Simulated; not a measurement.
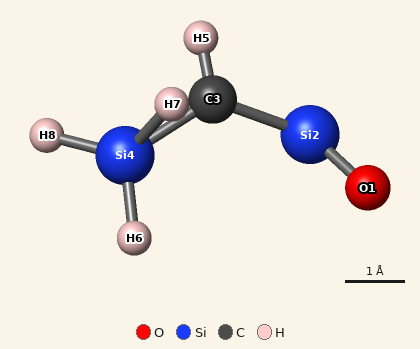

Fig. 1: The input geometry (ball-and-stick view, seen at a tilt; atoms are numbered from 1 in the order of the input). Bond lengths as drawn: C–H 1.10 Å, C–Si 1.80 to 1.94 Å, H–Si 1.48 to 1.62 Å and O–Si 1.55 Å.

## Run report: CH4OSi2, molecular dynamics (part 1 of 3)

- system: CH4OSi2
- method: UKS B3LYP-D4/def2-SVP

It belongs to a series of runs on one base structure; here: dynamics from the highest image of the converged band. Figures and captions count atoms from 1; the log counts them from 0 in places.

Input file:
```yaml
crystal:
  periodic: [false, false, false]
  atoms:
    - { symbol: O, position_ang: [0.816031, -0.258527, 2.968183] }
    - { symbol: Si, position_ang: [0.93, -1.025697, 1.631088] }
    - { symbol: C, position_ang: [0.668558, -0.205216, -0.104587] }
    - { symbol: Si, position_ang: [-0.900713, 0.266144, -0.858386] }
    - { symbol: H, position_ang: [1.405194, -0.55159, -0.846663] }
    - { symbol: H, position_ang: [-1.944268, 0.801042, 0.042891] }
    - { symbol: H, position_ang: [0.439384, 1.156802, -0.649435] }
    - { symbol: H, position_ang: [-1.414195, -0.182957, -2.18309] }
magnetization:
  spin_polarized: true
basis:
  gaussian: { orbitals: def2-SVP }
hamiltonian:
  xc: b3lyp
  dispersion: d4
md:
  timestep: 0.5
  n_steps: 200
  ensemble: nve
  temperature: 300.0
  initial_velocities: maxwell_boltzmann
  seed: 6985
```

Run on 2 threads of Intel Xeon (Granite Rapids), 16 GiB of memory available, shared host.

Launched with:
```bash
dft run input.yaml --threads 2 --pin off --max-ram 3072MiB --backend cpu --events-out ev --progress --plain --runs-dir out
```

Output:
```
Engine: dft, x86_64-unknown-linux-gnu
Functional definition: B3LYP
  parameter a0 = 0.2
  parameter ax = 0.72
  parameter ac = 0.81
  exchange = (1 - a0 - ax)*slater_x + ax*b88_x + a0*exact_x
  correlation = (1 - ac)*vwn_rpa_c + ac*lyp_c
867 factors; integrals over basis functions are off by at most 3.4e-4 eV
mean field evaluation 1: about -18882.2313 eV, gradient 5.2e1 eV
mean field evaluation 2: about -18666.4838 eV, gradient 1.4e2 eV
mean field evaluation 4: about -18893.2426 eV, gradient 1.2e1 eV
mean field evaluation 8: about -18894.3616 eV, gradient 1.9e-1 eV
mean field evaluation 16: about -18894.3628 eV, gradient 3.7e-5 eV
mean field -18894.36281884 eV, -694.3550265334 hartree, gradient 1.9e-6 eV, S^2 0.000000; 1 other end points of the search recorded, 0 dependent functions left out
the calculation of the forces begins
reference -18894.36306201 eV, -694.3550354695 hartree; 23, 23 occupied and 61, 61 virtual orbitals, 867 factors
md step     0: t =     0.00 fs  T =   300.0 K  F+E_penalty+E_count = -18894.66400378 eV  E_kin = 0.232668 eV  conserved = -18894.43133578 eV  (63 SCF iters)
these checks for a lower state are left out or cut short: starts, cluster_reference, orbital_swaps, neighbouring_geometries, increment
867 factors; integrals over basis functions are off by at most 3.3e-4 eV
mean field evaluation 32: about -18894.3586 eV, gradient 2.6e-5 eV
mean field -18894.35858099 eV, -694.3548707951 hartree, gradient 6.1e-6 eV, S^2 0.000000; 0 other end points of the search recorded, 0 dependent functions left out
the calculation of the forces begins
reference -18894.35882440 eV, -694.3548797403 hartree; 23, 23 occupied and 61, 61 virtual orbitals, 867 factors
md step     1: t =     0.50 fs  T =   294.4 K  F+E_penalty+E_count = -18894.65961639 eV  E_kin = 0.228333 eV  conserved = -18894.43128379 eV  (49 SCF iters, 3 dispersion substeps)
[... from here on the SCF iterations and repeated set-up lines of each step are left out, up to the last step ...]
md step     2: t =     1.00 fs  T =   279.0 K  F+E_penalty+E_count = -18894.64744870 eV  E_kin = 0.216356 eV  conserved = -18894.43109293 eV  (51 SCF iters, 3 dispersion substeps)
md step     3: t =     1.50 fs  T =   257.5 K  F+E_penalty+E_count = -18894.63053680 eV  E_kin = 0.199716 eV  conserved = -18894.43082085 eV  (47 SCF iters, 3 dispersion substeps)
md step     4: t =     2.00 fs  T =   235.4 K  F+E_penalty+E_count = -18894.61312675 eV  E_kin = 0.182554 eV  conserved = -18894.43057300 eV  (46 SCF iters, 3 dispersion substeps)
md step     5: t =     2.50 fs  T =   217.4 K  F+E_penalty+E_count = -18894.59904945 eV  E_kin = 0.168594 eV  conserved = -18894.43045528 eV  (47 SCF iters, 3 dispersion substeps)
md step     6: t =     3.00 fs  T =   205.8 K  F+E_penalty+E_count = -18894.59013803 eV  E_kin = 0.159629 eV  conserved = -18894.43050863 eV  (45 SCF iters, 3 dispersion substeps)
md step     7: t =     3.50 fs  T =   199.8 K  F+E_penalty+E_count = -18894.58561351 eV  E_kin = 0.154929 eV  conserved = -18894.43068484 eV  (47 SCF iters, 3 dispersion substeps)
md step     8: t =     4.00 fs  T =   195.9 K  F+E_penalty+E_count = -18894.58279828 eV  E_kin = 0.151918 eV  conserved = -18894.43088031 eV  (48 SCF iters, 3 dispersion substeps)
md step     9: t =     4.50 fs  T =   190.4 K  F+E_penalty+E_count = -18894.57866497 eV  E_kin = 0.147665 eV  conserved = -18894.43100031 eV  (49 SCF iters, 3 dispersion substeps)
md step    10: t =     5.00 fs  T =   180.9 K  F+E_penalty+E_count = -18894.57128913 eV  E_kin = 0.140286 eV  conserved = -18894.43100321 eV  (48 SCF iters, 3 dispersion substeps)
md step    11: t =     5.50 fs  T =   167.2 K  F+E_penalty+E_count = -18894.56053769 eV  E_kin = 0.129636 eV  conserved = -18894.43090152 eV  (47 SCF iters, 3 dispersion substeps)
md step    12: t =     6.00 fs  T =   151.1 K  F+E_penalty+E_count = -18894.54791771 eV  E_kin = 0.117177 eV  conserved = -18894.43074071 eV  (48 SCF iters, 3 dispersion substeps)
md step    13: t =     6.50 fs  T =   135.8 K  F+E_penalty+E_count = -18894.53590304 eV  E_kin = 0.105331 eV  conserved = -18894.43057206 eV  (49 SCF iters, 3 dispersion substeps)
md step    14: t =     7.00 fs  T =   124.7 K  F+E_penalty+E_count = -18894.52713780 eV  E_kin = 0.096701 eV  conserved = -18894.43043658 eV  (47 SCF iters, 3 dispersion substeps)
md step    15: t =     7.50 fs  T =   120.5 K  F+E_penalty+E_count = -18894.52377676 eV  E_kin = 0.093417 eV  conserved = -18894.43035962 eV  (49 SCF iters, 3 dispersion substeps)
md step    16: t =     8.00 fs  T =   124.7 K  F+E_penalty+E_count = -18894.52706319 eV  E_kin = 0.096712 eV  conserved = -18894.43035124 eV  (48 SCF iters, 3 dispersion substeps)
md step    17: t =     8.50 fs  T =   137.6 K  F+E_penalty+E_count = -18894.53715040 eV  E_kin = 0.106740 eV  conserved = -18894.43041015 eV  (46 SCF iters, 3 dispersion substeps)
md step    18: t =     9.00 fs  T =   158.1 K  F+E_penalty+E_count = -18894.55313547 eV  E_kin = 0.122614 eV  conserved = -18894.43052154 eV  (47 SCF iters, 3 dispersion substeps)
md step    19: t =     9.50 fs  T =   183.9 K  F+E_penalty+E_count = -18894.57330337 eV  E_kin = 0.142645 eV  conserved = -18894.43065846 eV  (49 SCF iters, 3 dispersion substeps)
md step    20: t =    10.00 fs  T =   212.5 K  F+E_penalty+E_count = -18894.59557796 eV  E_kin = 0.164797 eV  conserved = -18894.43078051 eV  (49 SCF iters, 3 dispersion substeps)
md step    21: t =    10.50 fs  T =   241.5 K  F+E_penalty+E_count = -18894.61817221 eV  E_kin = 0.187332 eV  conserved = -18894.43083993 eV  (71 SCF iters, 3 dispersion substeps)
md step    22: t =    11.00 fs  T =   270.3 K  F+E_penalty+E_count = -18894.64035359 eV  E_kin = 0.209607 eV  conserved = -18894.43074624 eV  (197 SCF iters, 3 dispersion substeps)
md step    23: t =    11.50 fs  T =   300.2 K  F+E_penalty+E_count = -18894.66342532 eV  E_kin = 0.232847 eV  conserved = -18894.43057816 eV  (98 SCF iters, 3 dispersion substeps)
md step    24: t =    12.00 fs  T =   335.2 K  F+E_penalty+E_count = -18894.69032601 eV  E_kin = 0.259981 eV  conserved = -18894.43034507 eV  (99 SCF iters, 3 dispersion substeps)
md step    25: t =    12.50 fs  T =   380.0 K  F+E_penalty+E_count = -18894.72482078 eV  E_kin = 0.294674 eV  conserved = -18894.43014651 eV  (55 SCF iters, 3 dispersion substeps)
md step    26: t =    13.00 fs  T =   438.4 K  F+E_penalty+E_count = -18894.77010438 eV  E_kin = 0.340014 eV  conserved = -18894.43009063 eV  (53 SCF iters, 3 dispersion substeps)
md step    27: t =    13.50 fs  T =   511.8 K  F+E_penalty+E_count = -18894.82716721 eV  E_kin = 0.396937 eV  conserved = -18894.43023036 eV  (56 SCF iters, 3 dispersion substeps)
md step    28: t =    14.00 fs  T =   597.6 K  F+E_penalty+E_count = -18894.89400611 eV  E_kin = 0.463480 eV  conserved = -18894.43052615 eV  (72 SCF iters, 3 dispersion substeps)
md step    29: t =    14.50 fs  T =   690.3 K  F+E_penalty+E_count = -18894.96621625 eV  E_kin = 0.535347 eV  conserved = -18894.43086969 eV  (43 SCF iters, 3 dispersion substeps)
md step    30: t =    15.00 fs  T =   783.3 K  F+E_penalty+E_count = -18895.03861930 eV  E_kin = 0.607471 eV  conserved = -18894.43114792 eV  (44 SCF iters, 3 dispersion substeps)
md step    31: t =    15.50 fs  T =   871.2 K  F+E_penalty+E_count = -18895.10698999 eV  E_kin = 0.675692 eV  conserved = -18894.43129790 eV  (42 SCF iters, 3 dispersion substeps)
md step    32: t =    16.00 fs  T =   951.2 K  F+E_penalty+E_count = -18895.16906712 eV  E_kin = 0.737748 eV  conserved = -18894.43131863 eV  (41 SCF iters, 3 dispersion substeps)
md step    33: t =    16.50 fs  T =  1023.0 K  F+E_penalty+E_count = -18895.22462431 eV  E_kin = 0.793374 eV  conserved = -18894.43125066 eV  (38 SCF iters, 3 dispersion substeps)
md step    34: t =    17.00 fs  T =  1087.9 K  F+E_penalty+E_count = -18895.27487292 eV  E_kin = 0.843724 eV  conserved = -18894.43114929 eV  (37 SCF iters, 3 dispersion substeps)
md step    35: t =    17.50 fs  T =  1148.3 K  F+E_penalty+E_count = -18895.32161519 eV  E_kin = 0.890554 eV  conserved = -18894.43106145 eV  (37 SCF iters, 3 dispersion substeps)
md step    36: t =    18.00 fs  T =  1206.2 K  F+E_penalty+E_count = -18895.36647743 eV  E_kin = 0.935457 eV  conserved = -18894.43102038 eV  (36 SCF iters, 3 dispersion substeps)
md step    37: t =    18.50 fs  T =  1262.7 K  F+E_penalty+E_count = -18895.41036129 eV  E_kin = 0.979318 eV  conserved = -18894.43104293 eV  (37 SCF iters, 3 dispersion substeps)
md step    38: t =    19.00 fs  T =  1317.8 K  F+E_penalty+E_count = -18895.45315080 eV  E_kin = 1.022018 eV  conserved = -18894.43113267 eV  (36 SCF iters, 3 dispersion substeps)
md step    39: t =    19.50 fs  T =  1369.8 K  F+E_penalty+E_count = -18895.49365286 eV  E_kin = 1.062373 eV  conserved = -18894.43127978 eV  (38 SCF iters, 3 dispersion substeps)
md step    40: t =    20.00 fs  T =  1416.1 K  F+E_penalty+E_count = -18895.52976053 eV  E_kin = 1.098300 eV  conserved = -18894.43146007 eV  (36 SCF iters, 3 dispersion substeps)
md step    41: t =    20.50 fs  T =  1453.4 K  F+E_penalty+E_count = -18895.55884658 eV  E_kin = 1.127211 eV  conserved = -18894.43163538 eV  (35 SCF iters, 3 dispersion substeps)
md step    42: t =    21.00 fs  T =  1478.5 K  F+E_penalty+E_count = -18895.57838868 eV  E_kin = 1.146634 eV  conserved = -18894.43175515 eV  (36 SCF iters, 3 dispersion substeps)
md step    43: t =    21.50 fs  T =  1489.3 K  F+E_penalty+E_count = -18895.58677157 eV  E_kin = 1.155005 eV  conserved = -18894.43176683 eV  (35 SCF iters, 3 dispersion substeps)
md step    44: t =    22.00 fs  T =  1485.9 K  F+E_penalty+E_count = -18895.58407756 eV  E_kin = 1.152437 eV  conserved = -18894.43164033 eV  (34 SCF iters, 3 dispersion substeps)
md step    45: t =    22.50 fs  T =  1471.3 K  F+E_penalty+E_count = -18895.57250688 eV  E_kin = 1.141113 eV  conserved = -18894.43139432 eV  (34 SCF iters, 3 dispersion substeps)
md step    46: t =    23.00 fs  T =  1450.5 K  F+E_penalty+E_count = -18895.55603832 eV  E_kin = 1.124931 eV  conserved = -18894.43110699 eV  (34 SCF iters, 3 dispersion substeps)
md step    47: t =    23.50 fs  T =  1429.0 K  F+E_penalty+E_count = -18895.53919830 eV  E_kin = 1.108309 eV  conserved = -18894.43088933 eV  (35 SCF iters, 3 dispersion substeps)
md step    48: t =    24.00 fs  T =  1411.3 K  F+E_penalty+E_count = -18895.52536640 eV  E_kin = 1.094539 eV  conserved = -18894.43082695 eV  (35 SCF iters, 3 dispersion substeps)
md step    49: t =    24.50 fs  T =  1398.4 K  F+E_penalty+E_count = -18895.51550554 eV  E_kin = 1.084581 eV  conserved = -18894.43092406 eV  (35 SCF iters, 3 dispersion substeps)
md step    50: t =    25.00 fs  T =  1388.7 K  F+E_penalty+E_count = -18895.50809523 eV  E_kin = 1.076990 eV  conserved = -18894.43110493 eV  (35 SCF iters, 3 dispersion substeps)
md step    51: t =    25.50 fs  T =  1378.4 K  F+E_penalty+E_count = -18895.50026786 eV  E_kin = 1.069002 eV  conserved = -18894.43126583 eV  (36 SCF iters, 3 dispersion substeps)
md step    52: t =    26.00 fs  T =  1364.2 K  F+E_penalty+E_count = -18895.48938893 eV  E_kin = 1.058054 eV  conserved = -18894.43133539 eV  (38 SCF iters, 3 dispersion substeps)
md step    53: t =    26.50 fs  T =  1344.7 K  F+E_penalty+E_count = -18895.47418361 eV  E_kin = 1.042882 eV  conserved = -18894.43130126 eV  (37 SCF iters, 3 dispersion substeps)
md step    54: t =    27.00 fs  T =  1320.1 K  F+E_penalty+E_count = -18895.45498738 eV  E_kin = 1.023790 eV  conserved = -18894.43119739 eV  (38 SCF iters, 3 dispersion substeps)
md step    55: t =    27.50 fs  T =  1292.2 K  F+E_penalty+E_count = -18895.43327240 eV  E_kin = 1.002197 eV  conserved = -18894.43107530 eV  (38 SCF iters, 3 dispersion substeps)
md step    56: t =    28.00 fs  T =  1263.5 K  F+E_penalty+E_count = -18895.41086847 eV  E_kin = 0.979889 eV  conserved = -18894.43097960 eV  (37 SCF iters, 3 dispersion substeps)
md step    57: t =    28.50 fs  T =  1235.6 K  F+E_penalty+E_count = -18895.38924988 eV  E_kin = 0.958312 eV  conserved = -18894.43093830 eV  (37 SCF iters, 3 dispersion substeps)
md step    58: t =    29.00 fs  T =  1209.6 K  F+E_penalty+E_count = -18895.36907062 eV  E_kin = 0.938109 eV  conserved = -18894.43096117 eV  (37 SCF iters, 3 dispersion substeps)
md step    59: t =    29.50 fs  T =  1184.9 K  F+E_penalty+E_count = -18895.34998138 eV  E_kin = 0.918938 eV  conserved = -18894.43104383 eV  (38 SCF iters, 3 dispersion substeps)
md step    60: t =    30.00 fs  T =  1159.8 K  F+E_penalty+E_count = -18895.33068297 eV  E_kin = 0.899513 eV  conserved = -18894.43117028 eV  (38 SCF iters, 3 dispersion substeps)
md step    61: t =    30.50 fs  T =  1131.9 K  F+E_penalty+E_count = -18895.30917271 eV  E_kin = 0.877857 eV  conserved = -18894.43131555 eV  (39 SCF iters, 3 dispersion substeps)
md step    62: t =    31.00 fs  T =  1098.2 K  F+E_penalty+E_count = -18895.28315924 eV  E_kin = 0.851717 eV  conserved = -18894.43144207 eV  (39 SCF iters, 3 dispersion substeps)
md step    63: t =    31.50 fs  T =  1056.2 K  F+E_penalty+E_count = -18895.25065645 eV  E_kin = 0.819150 eV  conserved = -18894.43150623 eV  (38 SCF iters, 3 dispersion substeps)
md step    64: t =    32.00 fs  T =  1004.7 K  F+E_penalty+E_count = -18895.21069958 eV  E_kin = 0.779238 eV  conserved = -18894.43146117 eV  (40 SCF iters, 3 dispersion substeps)
md step    65: t =    32.50 fs  T =   944.8 K  F+E_penalty+E_count = -18895.16405461 eV  E_kin = 0.732775 eV  conserved = -18894.43127976 eV  (40 SCF iters, 3 dispersion substeps)
md step    66: t =    33.00 fs  T =   880.2 K  F+E_penalty+E_count = -18895.11360542 eV  E_kin = 0.682627 eV  conserved = -18894.43097862 eV  (66 SCF iters, 3 dispersion substeps)
md step    67: t =    33.50 fs  T =   816.7 K  F+E_penalty+E_count = -18895.06405119 eV  E_kin = 0.633418 eV  conserved = -18894.43063318 eV  (65 SCF iters, 3 dispersion substeps)
md step    68: t =    34.00 fs  T =   761.2 K  F+E_penalty+E_count = -18895.02072427 eV  E_kin = 0.590365 eV  conserved = -18894.43035887 eV  (67 SCF iters, 3 dispersion substeps)
md step    69: t =    34.50 fs  T =   718.9 K  F+E_penalty+E_count = -18894.98783817 eV  E_kin = 0.557582 eV  conserved = -18894.43025595 eV  (71 SCF iters, 3 dispersion substeps)
md step    70: t =    35.00 fs  T =   691.9 K  F+E_penalty+E_count = -18894.96699405 eV  E_kin = 0.536645 eV  conserved = -18894.43034947 eV  (69 SCF iters, 3 dispersion substeps)
md step    71: t =    35.50 fs  T =   678.5 K  F+E_penalty+E_count = -18894.95680877 eV  E_kin = 0.526234 eV  conserved = -18894.43057449 eV  (68 SCF iters, 3 dispersion substeps)
md step    72: t =    36.00 fs  T =   674.4 K  F+E_penalty+E_count = -18894.95388085 eV  E_kin = 0.523063 eV  conserved = -18894.43081832 eV  (46 SCF iters, 3 dispersion substeps)
md step    73: t =    36.50 fs  T =   675.0 K  F+E_penalty+E_count = -18894.95448522 eV  E_kin = 0.523501 eV  conserved = -18894.43098420 eV  (44 SCF iters, 3 dispersion substeps)
md step    74: t =    37.00 fs  T =   677.0 K  F+E_penalty+E_count = -18894.95606317 eV  E_kin = 0.525034 eV  conserved = -18894.43102918 eV  (44 SCF iters, 3 dispersion substeps)
md step    75: t =    37.50 fs  T =   679.5 K  F+E_penalty+E_count = -18894.95791969 eV  E_kin = 0.526955 eV  conserved = -18894.43096420 eV  (46 SCF iters, 3 dispersion substeps)
md step    76: t =    38.00 fs  T =   683.7 K  F+E_penalty+E_count = -18894.96110404 eV  E_kin = 0.530275 eV  conserved = -18894.43082874 eV  (45 SCF iters, 3 dispersion substeps)
md step    77: t =    38.50 fs  T =   692.6 K  F+E_penalty+E_count = -18894.96781373 eV  E_kin = 0.537145 eV  conserved = -18894.43066835 eV  (46 SCF iters, 3 dispersion substeps)
md step    78: t =    39.00 fs  T =   709.4 K  F+E_penalty+E_count = -18894.98068343 eV  E_kin = 0.550164 eV  conserved = -18894.43051975 eV  (60 SCF iters, 3 dispersion substeps)
md step    79: t =    39.50 fs  T =   737.2 K  F+E_penalty+E_count = -18895.00218735 eV  E_kin = 0.571780 eV  conserved = -18894.43040707 eV  (98 SCF iters, 3 dispersion substeps)
md step    80: t =    40.00 fs  T =   778.6 K  F+E_penalty+E_count = -18895.03422499 eV  E_kin = 0.603880 eV  conserved = -18894.43034464 eV  (61 SCF iters, 3 dispersion substeps)
md step    81: t =    40.50 fs  T =   834.9 K  F+E_penalty+E_count = -18895.07786867 eV  E_kin = 0.647529 eV  conserved = -18894.43033942 eV  (140 SCF iters, 3 dispersion substeps)
md step    82: t =    41.00 fs  T =   905.9 K  F+E_penalty+E_count = -18895.13302232 eV  E_kin = 0.702563 eV  conserved = -18894.43045920 eV  (119 SCF iters, 3 dispersion substeps)
md step    83: t =    41.50 fs  T =   989.9 K  F+E_penalty+E_count = -18895.19827535 eV  E_kin = 0.767708 eV  conserved = -18894.43056759 eV  (49 SCF iters, 3 dispersion substeps)
md step    84: t =    42.00 fs  T =  1084.5 K  F+E_penalty+E_count = -18895.27182685 eV  E_kin = 0.841123 eV  conserved = -18894.43070394 eV  (52 SCF iters, 3 dispersion substeps)
md step    85: t =    42.50 fs  T =  1187.0 K  F+E_penalty+E_count = -18895.35142664 eV  E_kin = 0.920589 eV  conserved = -18894.43083719 eV  (53 SCF iters, 3 dispersion substeps)
md step    86: t =    43.00 fs  T =  1294.4 K  F+E_penalty+E_count = -18895.43485491 eV  E_kin = 1.003920 eV  conserved = -18894.43093475 eV  (49 SCF iters, 3 dispersion substeps)
```

Timing: the B3LYP-D4/def2-SVP dynamics run behind this (8 atoms in its input) took 4.6 min of wall time on 2 threads of Intel Xeon 6975P-C (Granite Rapids). The machine was shared, and the program was a development build.
